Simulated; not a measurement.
# OsIBr: band-structure calculation

The run: band-structure calculation of OsIBr (slab, 3 atoms in the cell). Method and program: DFT, PBE with spin-orbit coupling, plane waves, PAW.

The geometry comes from this level: r2SCAN. Figures and captions count atoms from 1; the log counts them from 0 in places.

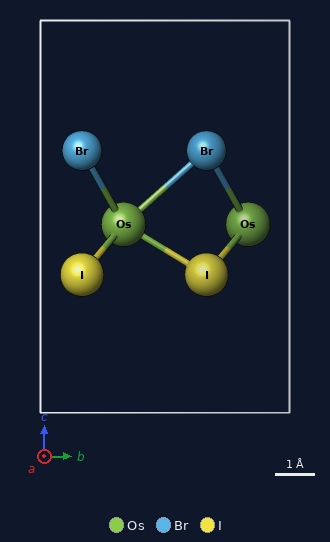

**Figure 1.** The input geometry (ball-and-stick view of the 1 × 2 repeat of the cell, with the vacuum cut short, along the a axis). An atom can appear more than once, as a periodic image.

Key numbers:

```json
{"quantity": "outcome", "value": "converged"}
{"quantity": "electrons treated", "value": "40"}
{"quantity": "free energy", "value": "−21710.8799 eV"}
{"quantity": "Fermi energy", "value": "−4.012 eV"}
{"quantity": "band gap", "value": "0.41 eV"}
{"quantity": "net moment of the cell", "value": "0.00 μB"}
{"quantity": "integrated absolute moment", "value": "0.00 μB"}
{"quantity": "largest force (length of the vector)", "value": "0.494 eV/Å"}
{"quantity": "hardware", "value": "4 threads of Arm Neoverse V1, 24 GiB of memory available, shared host"}
{"quantity": "wall time", "value": "50 s (CPU time 3.3 min)"}
{"quantity": "peak memory", "value": "1.9 GiB"}
```

Input:
```yaml
crystal:
  lattice:
    - [3.753321219, 0.0, 0.0]
    - [-1.8766606095, 3.2504715242, 0.0]
    - [0.0, 0.0, 30.9119133568]
  atoms:
    - { symbol: Os, position: [0.3333333333, 0.6666666667, 0.2845175089] }
    - { symbol: Br, position: [0.6666666667, 0.3333333333, 0.3468768943] }
    - { symbol: I, position: [0.6666666667, 0.3333333333, 0.24205525] }
  periodic: [true, true, false]
kpoints:
  mp_grid: { grid: [12, 12, 1] }
  band_path:
    path:
      - [0.0, 0.0, 0.0]
      - [0.5, 0.0, 0.0]
      - [0.3333333333, 0.3333333333, 0.0]
      - [0.0, 0.5, 0.0]
    npoints: 1
hamiltonian:
  xc: pbe
scf:
  occupations: { method: fermi_dirac, width: 0.02 }
  n_extra_bands: 8
magnetization:
  noncollinear: true
  spin_orbit: true
output:
  forces: true
  stress: true
  eigenvalues: true
```

Launched with:
```bash
dft run input.yaml --threads 4 --pin off --max-ram 5529MiB --backend cpu --events-out ev --progress --plain --runs-dir out
```

Log:
```
scf.n_extra_bands = 8 over 40 filled bands (N_el = 40.0): the run solves 48 bands
Engine: dft, aarch64-unknown-linux-gnu
Pseudopotentials: kind: paw_fr
Pseudopotential: Os, paw_fr, valence charge 16, recommended cutoff 420 eV (normal), Os.paw#standard-fr
Pseudopotential: Br, paw_fr, valence charge 7, recommended cutoff 420 eV (normal), Br.paw#standard-fr
Pseudopotential: I, paw_fr, valence charge 17, recommended cutoff 420 eV (normal), I.paw#standard-fr
Functional definition: PBE
  parameter kappa = 0.804
  parameter beta = 0.06672455060314922
  exchange = pbe_x(kappa = kappa, mu = beta*pi^2/3)
  correlation = pbe_c(beta = beta)
non-collinear run that drives no moment, with spin-orbit: no starting moment large enough to seed its density (crystal.atoms[].spin), no starting occupations that ask for one, no magnetisation constraint and no magnetic field, so the semilocal B_xc is pinned to zero
Crystal: 3 atoms, lattice volume = 377.127 Å³
Basis set: ecut = 420 eV, 7399 PW (Γ), exchange–correlation on 54×54×432 points (8 copies of the dense FFT grid, shifted against one another)
Bands: 48, of which v1, the nominal top of the filled ones, is band 40 counted from 1 (39 counted from 0)
Symmetry: 6 space group operations + 6 with time reversal
Magnetic group: BNS 156.50 (UNI 1280), of the structure as read, at distance tolerance 7.2e-5 Å
k-points: 19 of 144 (time reversal used)
Projection manifold: j_resolved (fully-relativistic pseudo-atomic orbitals)
Non-local potential: Os, projectors of the file, l = 0: 3, l = 1: 4, l = 2: 4, l = 3: 2
Non-local potential: Br, projectors of the file, l = 0: 2, l = 1: 4, l = 2: 4
Non-local potential: I, projectors of the file, l = 0: 2, l = 1: 4, l = 2: 4, l = 3: 4
PAW form: soft (Blöchl's): semilocal exchange-correlation on the pseudo side does not see the compensation charge
PAW one-centre angular grid: Os, 590 points (default); XC on 64 Gauss nodes
PAW one-centre angular grid: Br, 110 points (default); XC on 64 Gauss nodes
PAW one-centre angular grid: I, 590 points (default); XC on 96 Gauss nodes
Initial density: superposition of atomic densities (neutral atoms: chi_scale 0, normalization atom)
Initial wavefunctions: pseudopotential atomic-orbital guess
Functional: x = pbe(κ = 0.804, μ = 0.2195149727645171), c = pbe(β = 0.06672455060314922)
SCF iter   1: F=—  HF=-21711.894772 eV  |F-HF|=—  |Δ(HF+E_count)|=         —  Δρ=2.58e-2  dr2=6.28e0  dr2_m=0.00e0 (ungated)  ethr=3.10e-3  |M|=0.00e0 ∫|m|=0.00e0 μB  |m|>n=0.0e0 m-floor=0.0e0 τ_xc=0.0e0  β_m=0.30  ⟨swp⟩=22.1  Hψ=7403  notcnv=0
preconditioner: auto → Resta (q_TF=auto, 1.877 Å⁻¹)  ε∞=2.2  [insulator: Δε(μ)=0.685 eV  Ē_g=8.299 eV  σ=0.020 eV  W_gap=1.00  n_scr=18 (ndim 8)  ℏωp=9.0 eV  f_vac=0.767  D(μ)=0.00/eV (n_scr^D=0)  ε∞_Penn≈2.2  vacuum switching on, ρ_ref=5.0e-3 e/Å³]
spin=Noncollinear: Resta preconditioning applied to the charge; magnetization (m_x, m_y, m_z) channels mix plain (no charge-response kernel on spin).
SCF iter   2: F=—  HF=-21711.028655 eV  |F-HF|=—  |Δ(HF+E_count)|=   8.66e-1  Δρ=1.46e-2  dr2=7.78e-1  dr2_m=0.00e0 (ungated)  ethr=3.10e-3  |M|=0.00e0 ∫|m|=0.00e0 μB  |m|>n=0.0e0 m-floor=0.0e0 τ_xc=0.0e0  β_m=0.29  ⟨swp⟩=5.2  Hψ=2158  notcnv=0  defer=58
SCF iter   3: F=—  HF=-21710.915314 eV  |F-HF|=—  |Δ(HF+E_count)|=   1.13e-1  Δρ=1.02e-2  dr2=2.31e-1  dr2_m=0.00e0 (ungated)  ethr=1.95e-3  |M|=0.00e0 ∫|m|=0.00e0 μB  |m|>n=0.0e0 m-floor=0.0e0 τ_xc=0.0e0  β_m=0.52  ⟨swp⟩=3.7  Hψ=1349  notcnv=0  defer=42
SCF iter   4: F=—  HF=-21710.906161 eV  |F-HF|=—  |Δ(HF+E_count)|=   9.15e-3  Δρ=4.39e-3  dr2=1.78e-1  dr2_m=0.00e0 (ungated)  ethr=5.79e-4  |M|=0.00e0 ∫|m|=0.00e0 μB  |m|>n=0.0e0 m-floor=0.0e0 τ_xc=0.0e0  β_m=0.40  ⟨swp⟩=4.2  Hψ=1809  notcnv=0  defer=42
SCF iter   5: F=—  HF=-21710.882724 eV  |F-HF|=—  |Δ(HF+E_count)|=   2.34e-2  Δρ=1.68e-3  dr2=2.08e-2  dr2_m=0.00e0 (ungated)  ethr=4.46e-4  |M|=0.00e0 ∫|m|=0.00e0 μB  |m|>n=0.0e0 m-floor=0.0e0 τ_xc=0.0e0  β_m=0.70  ⟨swp⟩=2.9  Hψ=1383  notcnv=0  defer=42
SCF iter   6: F=—  HF=-21710.885040 eV  |F-HF|=—  |Δ(HF+E_count)|=   2.32e-3  Δρ=1.55e-3  dr2=3.24e-2  dr2_m=0.00e0 (ungated)  ethr=5.21e-5  |M|=0.00e0 ∫|m|=0.00e0 μB  |m|>n=0.0e0 m-floor=0.0e0 τ_xc=0.0e0  β_m=0.58  ⟨swp⟩=5.6  Hψ=2447  notcnv=0  defer=38
SCF iter   7: F=—  HF=-21710.881297 eV  |F-HF|=—  |Δ(HF+E_count)|=   3.74e-3  Δρ=8.72e-4  dr2=9.54e-3  dr2_m=0.00e0 (ungated)  ethr=5.21e-5  |M|=0.00e0 ∫|m|=0.00e0 μB  |m|>n=0.0e0 m-floor=0.0e0 τ_xc=0.0e0  β_m=0.74  ⟨swp⟩=3.1  Hψ=1284  notcnv=0  defer=38
SCF iter   8: F=—  HF=-21710.879851 eV  |F-HF|=—  |Δ(HF+E_count)|=   1.45e-3  Δρ=2.79e-4  dr2=9.89e-4  dr2_m=0.00e0 (ungated)  ethr=2.38e-5  |M|=0.00e0 ∫|m|=0.00e0 μB  |m|>n=0.0e0 m-floor=0.0e0 τ_xc=0.0e0  β_m=0.87  ⟨swp⟩=3.3  Hψ=1512  notcnv=0  defer=38
SCF iter   9: F=—  HF=-21710.879760 eV  |F-HF|=—  |Δ(HF+E_count)|=   9.05e-5  Δρ=3.20e-5  dr2=2.94e-6  dr2_m=0.00e0 (ungated)  ethr=2.47e-6  |M|=0.00e0 ∫|m|=0.00e0 μB  |m|>n=0.0e0 m-floor=0.0e0 τ_xc=0.0e0  β_m=0.93  ⟨swp⟩=3.1  Hψ=1811  notcnv=0  defer=38
SCF iter  10: F=—  HF=-21710.879858 eV  |F-HF|=—  |Δ(HF+E_count)|=   9.78e-5  Δρ=1.32e-5  dr2=7.72e-7  dr2_m=0.00e0 (ungated)  ethr=7.35e-9  |M|=0.00e0 ∫|m|=0.00e0 μB  |m|>n=0.0e0 m-floor=0.0e0 τ_xc=0.0e0  β_m=0.96  ⟨swp⟩=4.0  Hψ=2275  notcnv=0  defer=38
SCF iter  11: F=-21710.879858 eV  HF=-21710.879858 eV  |F-HF|=6.43e-8  |Δ(HF+E_count)|=   1.39e-7  Δρ=4.59e-6  dr2=7.44e-8  dr2_m=0.00e0 (ungated)  ethr=2.50e-10  |M|=0.00e0 ∫|m|=0.00e0 μB  |m|>n=0.0e0 m-floor=0.0e0 τ_xc=0.0e0  ⟨swp⟩=24.3  Hψ=7134  notcnv=0
SCF 1 converged in 11 iterations: F = -21710.879858 eV  dr2 = 7.44e-8
  greatest PAW one-centre occupation: 1.000 electrons in one spin orbital (limit 2), on the Os atom at site 0 (counted from 0), in its partial waves of l = 0
```

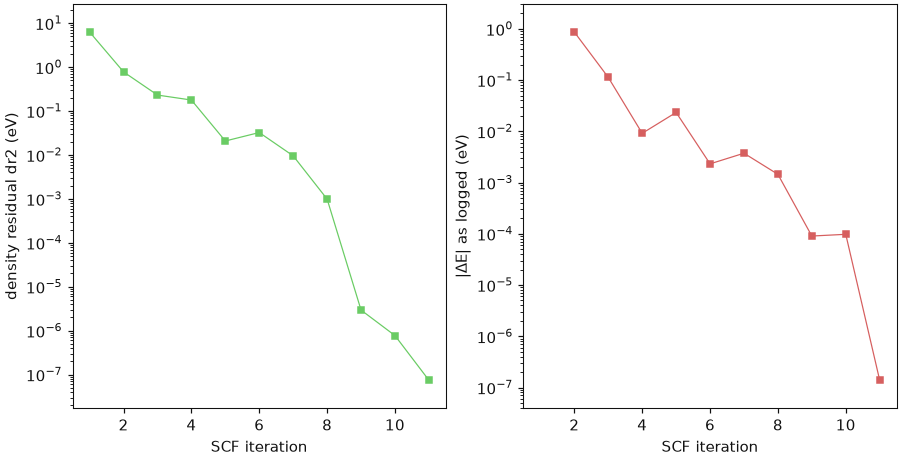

**Figure 2.** Convergence of the self-consistent field: density residual dr2 and size of the energy change against the SCF iteration. The residual falls almost steadily, with no more than small rises.

```
NSCF: frozen V_eff on 4 k-points
SCF converged after 11 iterations
Magnetization: |M| = 0.0000 μB,  M = (+0.0000, +0.0000, +0.0000) μB
Absolute magnetization: 0.0000 μB (∫|m|)
  site 0: m = (+0.0000, +0.0000, +0.0000) μB, |m| = 0.0000 μB  (R = 1.05 Å)
  site 1: m = (+0.0000, +0.0000, +0.0000) μB, |m| = 0.0000 μB  (R = 1.20 Å)
  site 2: m = (+0.0000, +0.0000, +0.0000) μB, |m| = 0.0000 μB  (R = 1.05 Å)
Free energy (F): -21710.879858 eV
Harris-Foulkes:  -21710.879858 eV  (|F-HF|=6.43e-8)
Internal energy: -21710.879857 eV  (E = F + TS)
E sigma→0 (E₀):  -21710.879858 eV
Entropy (-TS):   -0.000001 eV (-0.000 meV/atom)
Fermi energy:    -4.011986 eV
--- Per-component energies (eV) ---
  E_band       = -1214.528159
  E_kinetic    = 891.045634
  E_local      = -78099.798645  (includes V_loc(G=0)·N_el)
  E_nonlocal   = -29.358603
  E_hartree    = 38587.734906
  E_xc         = -657.841615
  E_vxc        = -514.483106  (∫ρ·V_xc dr)
  E_paw        = -16103.543830  (= ΣΔE_a)
  E_vpaw       = -637.378768  (= ΣTr[D̂ρ^β])
  E_aug_tail   = -0.000079  (compensation charges beyond the density's cutoff)
  E_ewald      = 33700.882374
  E_smearing   = -0.000001  (= −TS)
  E_closure    = -0.000000  (closes the sum)
  Σ components = -21710.879858   (vs F -21710.879858, Δ=0.00e0)
--- Forces (eV/Å), atoms counted from 1 ---
  atom   1  Os     0.00000000     0.00000000     0.41491466
  atom   2  Br    -0.00000000     0.00000000     0.07924955
  atom   3  I      0.00000000    -0.00000000    -0.49417533
  max |Σ_I F_I| component: 1.11e-5 eV/Å
--- 2D stress c σ (N/m, compression-positive) ---
        1.443475      -0.000000       0.000000
       -0.000000       1.443475       0.000000
        0.000000       0.000000       0.000000
  P = ½ c Tr σ = 1.4435 N/m
--- Band table (eV; the first three rows and the last of 19) ---
  k-point 0: bands = ["-89.7607", "-89.7607", "-58.2687", "-58.2687", "-52.5685", "-52.5685", "-52.5096", "-52.5096", "-50.8662", "-50.8662", "-50.8244", "-50.8244", "-50.7896", "-50.7896", "-46.2095", "-46.2095", "-46.0802", "-46.0802", "-20.3101", "-20.3101", "-19.3995", "-19.3995", "-11.2012", "-11.2012", "-9.5282", "-9.5282", "-9.2100", "-9.2100", "-7.5503", "-7.5503", "-7.1309", "-7.1309", "-7.0066", "-7.0066", "-5.4931", "-5.4931", "-4.8854", "-4.8854", "-4.8000", "-4.8000", "-3.0490 (-3.0490°)", "-3.0490 (-3.0490°)", "-2.8140 (-2.8140°)", "-2.8140 (-2.8140°)", "-2.3785", "-2.3785", "-1.2535", "-1.2535"]
  k-point 1: bands = ["-89.7606", "-89.7606", "-58.2690", "-58.2687", "-52.5683", "-52.5683", "-52.5101", "-52.5091", "-50.8672", "-50.8650", "-50.8242", "-50.8242", "-50.7898", "-50.7895", "-46.2123", "-46.2071", "-46.0822", "-46.0822", "-20.2655", "-20.2517", "-19.3789", "-19.3711", "-11.1326", "-11.1306", "-9.6577", "-9.6430", "-9.2785", "-9.2673", "-7.6774", "-7.4758", "-7.3526", "-7.1614", "-7.0238", "-7.0213", "-5.6506", "-5.4953", "-5.0588", "-4.9061", "-4.7800", "-4.7533", "-3.2605", "-3.1054", "-2.9564 (-2.9564°)", "-2.8725 (-2.8725°)", "-2.0745 (-2.0746°)", "-2.0574 (-2.0575°)", "-1.1267", "-1.1098"]
  k-point 2: bands = ["-89.7606", "-89.7606", "-58.2697", "-58.2691", "-52.5677", "-52.5676", "-52.5104", "-52.5088", "-50.8679", "-50.8641", "-50.8234", "-50.8234", "-50.7900", "-50.7896", "-46.2147", "-46.2056", "-46.0877", "-46.0873", "-20.1258", "-20.1023", "-19.3134", "-19.2979", "-10.9565", "-10.9421", "-10.0689", "-10.0449", "-9.3468", "-9.3020", "-7.8894", "-7.7552", "-7.4660", "-7.3474", "-7.1196", "-7.0711", "-5.8769", "-5.7663", "-5.1602", "-4.9492", "-4.8030", "-4.7270", "-3.5548", "-3.2597", "-3.0530", "-2.8680", "-1.5321 (-1.5325°)", "-1.5247 (-1.5250°)", "-0.7381", "-0.6978"]
  k-point 18: bands = ["-89.7602", "-89.7602", "-58.2725", "-58.2718", "-52.5663", "-52.5626", "-52.5110", "-52.5081", "-50.8655", "-50.8653", "-50.8223", "-50.8167", "-50.7920", "-50.7896", "-46.2146", "-46.2083", "-46.1236", "-46.1038", "-19.3958", "-19.3405", "-18.8981", "-18.8629", "-11.2295", "-11.1900", "-10.9048", "-10.6923", "-9.7398", "-9.7200", "-8.6707", "-8.5687", "-8.3895", "-8.0740", "-7.6720", "-7.5690", "-6.5013", "-5.8944", "-5.7120", "-5.7071", "-4.4923", "-4.1968", "-3.5127", "-3.5046", "-2.9834", "-2.9634", "-0.9703", "-0.8481", "-0.5753", "-0.2940"]
  ° read free of the cell's end (the report's vacuum.weakly_bound_levels)
```

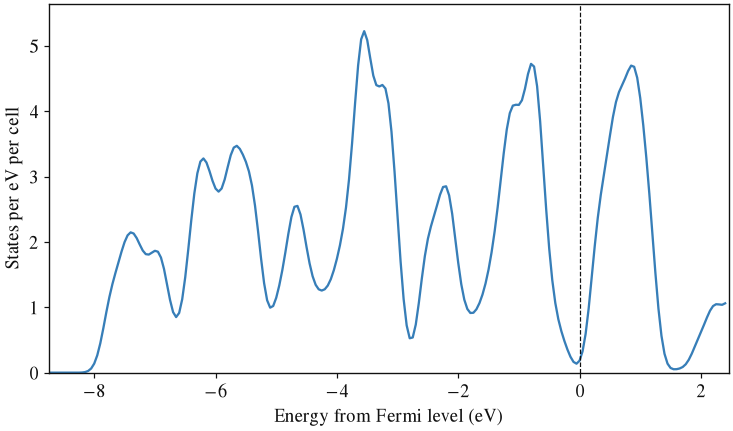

**Figure 3.** Density of states (the curve is built from the levels of the k mesh with Gaussians 0.3 eV wide, which also blur the band edges), with energies from the Fermi level. The curves stop near 2.4 eV above the Fermi level, where the computed bands end. Small ripples come from the finite k-point mesh.

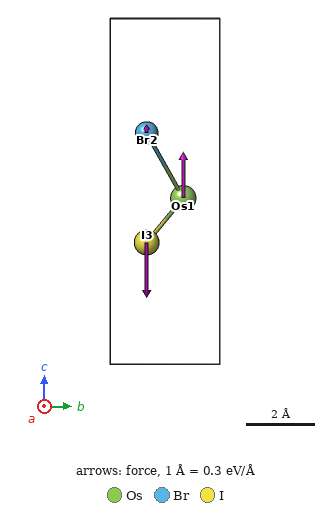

**Figure 4.** Forces on the atoms as pink arrows (ball-and-stick view of the cell of the calculation, with the vacuum cut short, along the a axis; atoms are numbered from 1 in the order of the input). The largest act on I3 (0.49 eV/Å); Os1 (0.41 eV/Å). The geometry is not a stationary point of this energy.
